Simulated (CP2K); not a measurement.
# CH5F2SbSi (SMILES [F][Sb]([F])[CH2][SiH3]): GFN2-xTB

Aim: the vertical electron affinity of CH5F2SbSi at GFN2-xTB, from 2 runs. 

The calculation is run with CP2K 2026.2.

2 further runs of the same task are left out: 2 set aside as unsound or not needed.

## Step 1: The structure to begin with

CH5F2SbSi has 10 atoms, charge 0, and is taken as a singlet. SMILES: `[F][Sb]([F])[CH2][SiH3]`. Geometry: a rough force-field guess. This is one conformer, not always the lowest.

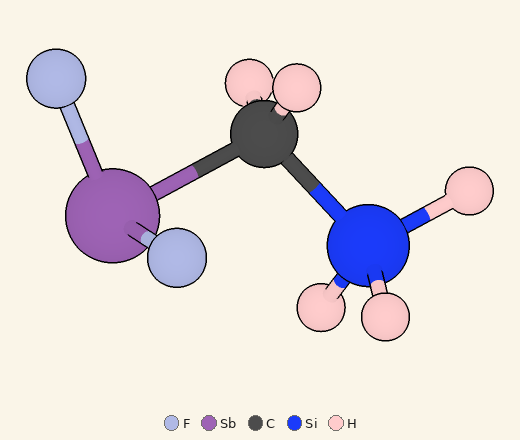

Viewed from a chosen angle; fluorine light blue, antimony purple, carbon dark grey, silicon blue, hydrogen pink.

## Step 2: Energy and gradient at GFN2-xTB

molecule.xyz reads:

```xyz
10

F     -2.003300     0.394000     1.505700
Sb    -0.415200     1.530200     1.175400
F      0.282100     1.090300     2.968600
C      0.690200    -0.137700     0.280200
Si    -0.042700    -0.446900    -1.455000
H      1.702200     0.085300     0.228400
H      0.478100    -1.053100     0.905100
H     -1.445900    -0.712600    -1.372700
H      0.178700     0.779100    -2.213500
H      0.659000    -1.579900    -2.019300
```

gas.inp reads:

```
&GLOBAL
  PROJECT gas
  RUN_TYPE ENERGY_FORCE
  PRINT_LEVEL MEDIUM
&END GLOBAL

&FORCE_EVAL
  METHOD QS
  &DFT
    &QS
      METHOD XTB
      EPS_DEFAULT 1.0E-10
      &XTB
        GFN_TYPE TBLITE
        &TBLITE
          METHOD GFN2
        &END TBLITE
        CHECK_ATOMIC_CHARGES F
      &END XTB
    &END QS
    # no periodic images
    &POISSON
      PERIODIC NONE
      POISSON_SOLVER ANALYTIC
    &END POISSON
    # SCF settings
    &SCF
      SCF_GUESS ATOMIC
      EPS_SCF 1.0E-06
      MAX_SCF 150
      ADDED_MOS 8
      &DIAGONALIZATION
        ALGORITHM STANDARD
      &END DIAGONALIZATION
      &MIXING
        METHOD DIRECT_P_MIXING
        ALPHA 0.4
      &END MIXING
    &END SCF
    # extra output
    &PRINT
      &MOMENTS
        PERIODIC F
        REFERENCE COM
        MAX_MOMENT 1
      &END MOMENTS
      &MO ON
        ENERGIES T
        OCCUPATION_NUMBERS T
        NDIGITS 6
        &EACH
          QS_SCF 0
        &END EACH
        ADD_LAST NUMERIC
      &END MO
      &HIRSHFELD OFF
      &END HIRSHFELD
    &END PRINT
  &END DFT
  # structure
  &SUBSYS
    # vacuum box
    &CELL
      ABC 15.7 15.1 17.2
      PERIODIC NONE
    &END CELL
    &TOPOLOGY
      COORD_FILE_NAME molecule.xyz
      COORD_FILE_FORMAT XYZ
      &CENTER_COORDINATES
      &END CENTER_COORDINATES
    &END TOPOLOGY
  &END SUBSYS
  &PRINT
    &FORCES ON
    &END FORCES
  &END PRINT
&END FORCE_EVAL
```

The run is started by

```bash
OMP_NUM_THREADS=1 cp2k.psmp gas.inp > gas.out
```

The log of the run:

```text
CP2K| version string:                                       CP2K version 2026.2
[...]
 GLOBAL| Method name                                                        CP2K
[...]
 GLOBAL| Run type                                                   ENERGY_FORCE
[...]
                             - Atoms:                                         10
[...]
                             - Spherical basis functions:                     35
[...]
 Number of electrons:                                                         32
[...]
  *** SCF run converged in    18 steps ***
[...]
  Fermi energy:                                                -0.28810341079779
[...]
 TB_DIPOLE| Moment [Debye]          1.41095237       0.98823152      -4.40683916
 TB_DIPOLE| Derivative [a.u.]       0.00000000       0.00000000       0.00000000
[...]
 ENERGY| Total FORCE_EVAL ( QS ) energy [hartree]            -18.185795886061079
 FORCES| Atomic forces [hartree/bohr]
 FORCES|   Atom     x               y               z               |f|
 FORCES|      1 -1.82359502E-03 -3.45530496E-03 -1.85272657E-04   3.91138813E-03
 FORCES|      2  8.00017166E-03 -3.03084280E-03 -9.78528407E-03   1.29977128E-02
 FORCES|      3  2.08694560E-03 -1.71655156E-03  6.41009205E-03   6.95637631E-03
 FORCES|      4 -4.78358781E-02 -2.04655006E-02  7.17852108E-03   5.25227485E-02
 FORCES|      5  8.00771969E-03  5.71761561E-03  7.28683113E-03   1.22438805E-02
 FORCES|      6  3.09070229E-02  6.09698658E-03  3.30237987E-03   3.16752746E-02
 FORCES|      7  8.05749082E-03  2.06665695E-02 -7.90064374E-03   2.35467710E-02
 FORCES|      8 -1.20123258E-02 -2.23446077E-03  5.87716107E-04   1.22325057E-02
 FORCES|      9  9.81087603E-04  2.56296794E-03 -3.74417018E-03   4.64221369E-03
 FORCES|     10  3.63136068E-03 -4.14147890E-03 -3.15016958E-03   6.34524989E-03
 FORCES| Sum    -1.27935856E-16  2.34187669E-17 -1.11455983E-16
 FORCES| Total atomic force                                       1.71284728E-16
[...]
```

It took 0.24 s on 1 thread of Arm Neoverse V2, shared host.

## Step 3: The doublet anion at the same level

molecule.xyz is that of step 2.

job.inp reads:

```
&global
   project_name job
   run_type ENERGY_FORCE
   print_level MEDIUM
&end
&force_eval
   method QS
   &dft
      charge -1
      multiplicity 2
      uks T
      &qs
         method XTB
         eps_default 1.0E-10
         &xtb
            gfn_type TBLITE
            &tblite
               method GFN2
            &end
            check_atomic_charges F
         &end
      &end
      &poisson
         periodic NONE
         poisson_solver ANALYTIC
      &end
      &scf
         scf_guess ATOMIC
         eps_scf 1.0E-06
         max_scf 150
         added_mos 8
         &diagonalization
            algorithm STANDARD
         &end
         &mixing
            method DIRECT_P_MIXING
            alpha 0.4
         &end
      &end
      &print
         &moments
            periodic F
            reference COM
            max_moment 1
         &end
         &mo ON
            energies T
            occupation_numbers T
            ndigits 6
            &each
               qs_scf 0
            &end
            add_last NUMERIC
         &end
         &hirshfeld OFF
         &end
      &end
   &end
   &subsys
      &cell
         abc 15.7 15.1 17.2
         periodic NONE
      &end
      &topology
         coord_file_name molecule.xyz
         coord_file_format XYZ
         &center_coordinates
         &end
      &end
   &end
   &print
      &forces ON
      &end
   &end
&end
```

The run is started by

```bash
OMP_NUM_THREADS=1 cp2k.psmp -i job.inp > job.out 2>&1
```

The log of the run:

```text
CP2K| version string:                                       CP2K version 2026.2
[...]
 GLOBAL| Method name                                                        CP2K
[...]
 GLOBAL| Run type                                                   ENERGY_FORCE
[...]
                             - Atoms:                                         10
[...]
                             - Spherical basis functions:                     35
[...]
 Number of electrons:                                                         17
[...]
  *** SCF run converged in    24 steps ***
[...]
  Fermi energy:                                                -0.03196888308072
[...]
 TB_DIPOLE| Moment [Debye]          0.47868565       3.85431739      -2.00221942
 TB_DIPOLE| Derivative [a.u.]       0.00000000       0.00000000       0.00000000
[...]
 ENERGY| Total FORCE_EVAL ( QS ) energy [hartree]            -18.330377139155001
 FORCES| Atomic forces [hartree/bohr]
 FORCES|   Atom     x               y               z               |f|
 FORCES|      1 -4.38385504E-02 -4.75956760E-02  1.99301526E-02   6.77080339E-02
 FORCES|      2  5.15687558E-02  6.73791848E-02 -5.99654239E-02   1.03899678E-01
 FORCES|      3  1.50503551E-03 -1.45270435E-02  4.31958347E-02   4.55980291E-02
 FORCES|      4 -5.70200484E-02 -2.67031756E-02 -4.96290655E-03   6.31583403E-02
 FORCES|      5  9.78759784E-03  5.98388136E-03  2.90917500E-02   3.12719335E-02
 FORCES|      6  3.17850320E-02  4.45768029E-03  2.18665451E-03   3.21704932E-02
 FORCES|      7  9.35237805E-03  1.79197850E-02 -1.00685273E-02   2.25823141E-02
 FORCES|      8 -1.09066823E-02 -5.44002442E-03 -4.59994896E-04   1.21967692E-02
 FORCES|      9  4.26770963E-03  5.09982814E-03 -7.21225868E-03   9.81011049E-03
 FORCES|     10  3.49877219E-03 -6.57444001E-03 -1.17352804E-02   1.38989739E-02
 FORCES| Sum    -3.29597460E-17  5.03069808E-17 -1.21430643E-17
 FORCES| Total atomic force                                       6.13562645E-17
[...]
```

It took 0.28 s on 1 thread of Arm Neoverse V2, shared host.

## Step 4: What came out

Level: GFN2-xTB.

| quantity | value |
| --- | --- |
| singlet CH5F2SbSi: total energy | -18.18580 Eh |
| singlet CH5F2SbSi: dipole moment (from atomic charges alone) | 4.73 D |
| singlet CH5F2SbSi: HOMO energy | -11.14 eV |
| singlet CH5F2SbSi: LUMO energy | -6.96 eV |
| singlet CH5F2SbSi: HOMO–LUMO gap | 4.18 eV |
| singlet CH5F2SbSi: largest force on an atom | 2.701 eV/Å |
| doublet anion: total energy | -18.33038 Eh |
| doublet anion: HOMO energy (highest over α and β) | -1.03 eV |
| doublet anion: LUMO energy (lowest over α and β) | -0.70 eV |
| doublet anion: largest force on an atom | 5.343 eV/Å |
| vertical electron affinity (to the doublet anion) | 3.934 eV |

At fixed nuclei the extra electron is bound by 3.93 eV (91 kcal/mol). The largest force (singlet CH5F2SbSi) is 2.70 eV/Å: the shape isn't a stationary point for this species at this level. A minimal valence basis can't be trusted even for the sign of an electron affinity. xTB total energies overstate such differences by several eV unless an empirical shift is taken off; none is applied here. The dipole (singlet CH5F2SbSi) comes from point charges on the atoms alone, without atomic dipoles, so it is partial.
